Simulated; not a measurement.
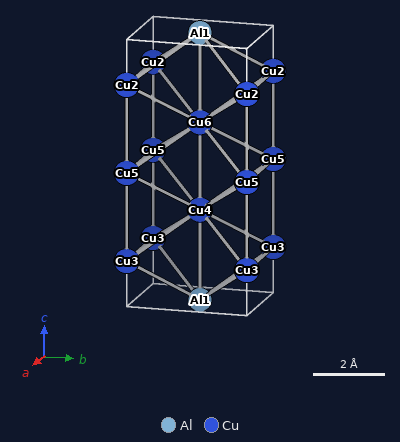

Figure 1. The structure as given in the input (ball-and-stick view of the cell of the calculation, seen slightly off an axis; atoms are numbered from 1 in the order of the input). An atom can appear more than once, as a periodic image. Near neighbours in the periodic cell (some may lie outside the picture): Al has 2 Al at 2.67 Å and 10 Cu at 2.59 to 2.64 Å; Cu has 4 Al at 2.59 Å and 8 Cu at 2.58 to 2.67 Å; Cu has 1 Al at 2.64 Å and 11 Cu at 2.57 to 2.67 Å; Cu has 12 Cu at 2.57 to 2.67 Å.

# Phonon calculation of AlCu$_{5}$

System: AlCu$_{5}$ (6 atoms in the cell).
Method: DFT PBE, scalar-relativistic, plane waves, PAW.

The structure was made by a generator, so it may or may not be a known phase. The run did not end well. Figures and captions count atoms from 1; the log counts them from 0 in places.

### Input
```yaml
crystal:
  lattice:
    - [2.6662730901, 0.0, 0.0]
    - [0.0, 3.5578290203, 0.0]
    - [0.0, 0.0, 7.8454347612]
  atoms:
    - { symbol: Al, position: [0.5, 0.5, 0.0] }
    - { symbol: Cu, position: [0.0, 0.0, 0.8296695686] }
    - { symbol: Cu, position: [0.0, 0.0, 0.1703304314] }
    - { symbol: Cu, position: [0.5, 0.5, 0.3363107734] }
    - { symbol: Cu, position: [0.0, 0.0, 0.5] }
    - { symbol: Cu, position: [0.5, 0.5, 0.6636892266] }
basis:
  ecutwfc: 420
kpoints:
  mp_grid: { grid: [14, 12, 6] }
hamiltonian:
  xc: pbe
scf:
  occupations: { method: fermi_dirac, width: 0.15 }
output:
  eigenvalues: true
phonons:
  method: dfpt
  eigenvectors: true
```

Launched with:
```bash
dft run input.yaml --threads 1 --pin off --max-ram 2560MiB --backend cpu --events-out ev --progress --plain --runs-dir out
```

### Output
```
band count auto-derived: 60 (N_el = 98.0; filled up to band 49; 59 by the electrons, moments and atoms)
zone centre: on kpoints.mp_grid the ground state, and the responses unless they are solved on pairs of k-points, stand on 224 of the mesh's 1008 k-points, reduced under 4 symmetry operations, with k and −k counted as one. Each operation leaves every solved displacement unchanged or reverses it
Engine: dft, x86_64-unknown-linux-gnu
Pseudopotentials: kind: paw
Pseudopotential: Al, paw, valence charge 3, recommended cutoff 420 eV (normal), Al.paw
Pseudopotential: Cu, paw, valence charge 19, recommended cutoff 420 eV (normal), Cu.paw
Functional definition: PBE
  parameter kappa = 0.804
  parameter beta = 0.06672455060314922
  exchange = pbe_x(kappa = kappa, mu = beta*pi^2/3)
  correlation = pbe_c(beta = beta)
Crystal: 6 atoms, lattice volume = 74.423 Å³
Basis set: ecut = 420 eV, 1453 PW (Γ), exchange–correlation on 36×48×108 points (8 copies of the dense FFT grid, shifted against one another)
Bands: 60, of which v1, the nominal top of the filled ones, is band 49 counted from 1 (48 counted from 0)
Symmetry: 8 space group operations
k-points: 224 of 1008 (irreducible under 4 space group operations, time reversal used)
Non-local potential: Al, projectors of the file, l = 0: 2, l = 1: 2, l = 2: 1
Non-local potential: Cu, projectors of the file, l = 0: 3, l = 1: 2, l = 2: 3, l = 3: 1
PAW form: soft (Blöchl's): semilocal exchange-correlation on the pseudo side does not see the compensation charge
PAW one-centre angular grid: Al, 110 points (default); XC on 64 Gauss nodes
PAW one-centre angular grid: Cu, 590 points (default); XC on 64 Gauss nodes
Initial density: superposition of atomic densities (neutral atoms: chi_scale 0, normalization atom), corrected by the library's trained network
Initial wavefunctions: pseudopotential atomic-orbital guess
Functional: x = pbe(κ = 0.804, μ = 0.2195149727645171), c = pbe(β = 0.06672455060314922)
SCF iter   1: F=—  HF=-33663.975374 eV  |F-HF|=—  |Δ(HF+E_count)|=         —  Δρ=2.66e-3  dr2=4.22e-3  ethr=1.77e-3  ⟨swp⟩=5.3  Hψ=47497  notcnv=0  defer=127
preconditioner: auto → Kerker (q_TF=auto, 2.856 Å⁻¹)  [metal: Δε(μ)=0.016 eV  Ē_g=9.565 eV  σ=0.150 eV  W_gap=0.03  n_scr=26 (ndim 8)  ℏωp=32.8 eV  f_vac=0.001  D(μ)=1.77/eV (n_scr^D=10)]
SCF iter   2: F=—  HF=-33663.974947 eV  |F-HF|=—  |Δ(HF+E_count)|=   4.27e-4  Δρ=9.82e-4  dr2=7.96e-4  ethr=4.30e-6  ⟨swp⟩=2.4  Hψ=24185  notcnv=0  defer=117
SCF iter   3: F=—  HF=-33663.974805 eV  |F-HF|=—  |Δ(HF+E_count)|=   1.42e-4  Δρ=6.60e-4  dr2=3.78e-4  ethr=8.12e-7  ⟨swp⟩=2.5  Hψ=21386  notcnv=0  defer=117
SCF iter   4: F=—  HF=-33663.974733 eV  |F-HF|=—  |Δ(HF+E_count)|=   7.20e-5  Δρ=1.62e-4  dr2=3.12e-5  ethr=3.86e-7  ⟨swp⟩=2.3  Hψ=18302  notcnv=0  defer=117
SCF iter   5: F=—  HF=-33663.974729 eV  |F-HF|=—  |Δ(HF+E_count)|=   4.04e-6  Δρ=1.08e-4  dr2=6.50e-6  ethr=3.18e-8  ⟨swp⟩=2.0  Hψ=19285  notcnv=0  defer=117
SCF iter   6: F=—  HF=-33663.974726 eV  |F-HF|=—  |Δ(HF+E_count)|=   3.28e-6  Δρ=6.85e-5  dr2=2.15e-6  ethr=6.64e-9  ⟨swp⟩=2.0  Hψ=21080  notcnv=0  defer=117
SCF iter   7: F=—  HF=-33663.974725 eV  |F-HF|=—  |Δ(HF+E_count)|=   4.03e-7  Δρ=1.03e-5  dr2=9.34e-8  ethr=2.20e-9  ⟨swp⟩=2.0  Hψ=18623  notcnv=0  defer=117
SCF iter   8: F=—  HF=-33663.974725 eV  |F-HF|=—  |Δ(HF+E_count)|=  6.55e-10  Δρ=6.76e-6  dr2=3.08e-8  ethr=9.53e-11  ⟨swp⟩=2.0  Hψ=21623  notcnv=0  defer=117
SCF iter   9: F=—  HF=-33663.974725 eV  |F-HF|=—  |Δ(HF+E_count)|=   4.85e-9  Δρ=1.17e-6  dr2=1.37e-9  ethr=3.14e-11  ⟨swp⟩=2.5  Hψ=19030  notcnv=0  defer=117
SCF iter  10: F=—  HF=-33663.974725 eV  |F-HF|=—  |Δ(HF+E_count)|=  4.37e-11  Δρ=1.43e-6  dr2=1.03e-9  ethr=1.40e-12  ⟨swp⟩=2.0  Hψ=23057  notcnv=0  defer=117
SCF iter  11: F=—  HF=-33663.974725 eV  |F-HF|=—  |Δ(HF+E_count)|=  2.26e-10  Δρ=2.53e-7  dr2=4.22e-11  ethr=1.05e-12  ⟨swp⟩=2.0  Hψ=22280  notcnv=0  defer=117
SCF iter  12: F=-33663.974725 eV  HF=-33663.974725 eV  |F-HF|=1.46e-11  |Δ(HF+E_count)|=    0.00e0  Δρ=1.00e-7  dr2=5.78e-12  ethr=1.00e-12  ⟨swp⟩=9.2  Hψ=67538  notcnv=0
SCF 1 converged in 12 iterations: F = -33663.974725 eV  dr2 = 5.78e-12
  greatest PAW one-centre occupation: 1.000 electrons in one spin orbital (limit 2), on the Cu atom at site 4 (counted from 0), in its partial waves of l = 0
```

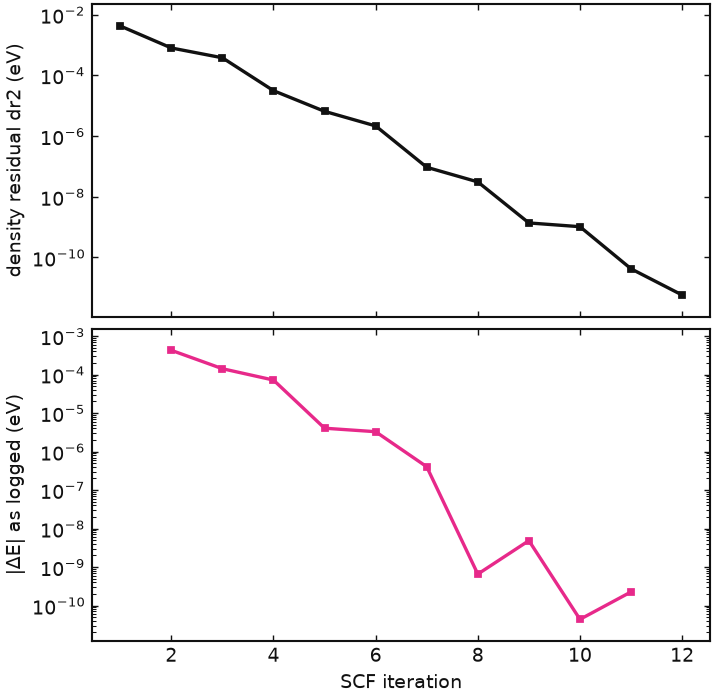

Figure 2. Convergence of the self-consistent field: density residual dr2 and size of the energy change against the SCF iteration. The run ended after 12 iterations.

```
DFPT response loops at Γ: preconditioner auto → Kerker (q_TF=auto, 2.856 Å⁻¹) (partly filled bands, converged f_vac=0.001); β = 1.00, the filter's whole step (`scf.mixing.beta` (0.50) is not read by the response loops under this deck's `scf.mixing.preconditioner`; to damp them name `kerker` or `kerker_dos`, under which they read `scf.mixing.beta`, and type it under 1.00, their step now; both keys bind the ground state too); Broyden in place of MSR1
the run's response loops start from zero, take more passes and end by a threshold: the memory limit or budget leaves too little room for the subspace of the ground state's own states beside the solves, or none could be made (phonons.method)
```

### What the run reported

| quantity | value |
| --- | --- |
| outcome | stopped at the time limit |
| space group (tolerance 0.01 Å) | Pmmm (47) |
| hardware | 1 thread of Intel Xeon @ 2.50GHz (Skylake/Cascade Lake), 189 GiB of memory available, shared host |
| wall time | 39 min |
| peak memory | 2.2 GiB |

The run was cut off by its time limit, so the output is incomplete. Results for this metal are sensitive to the k-point mesh.
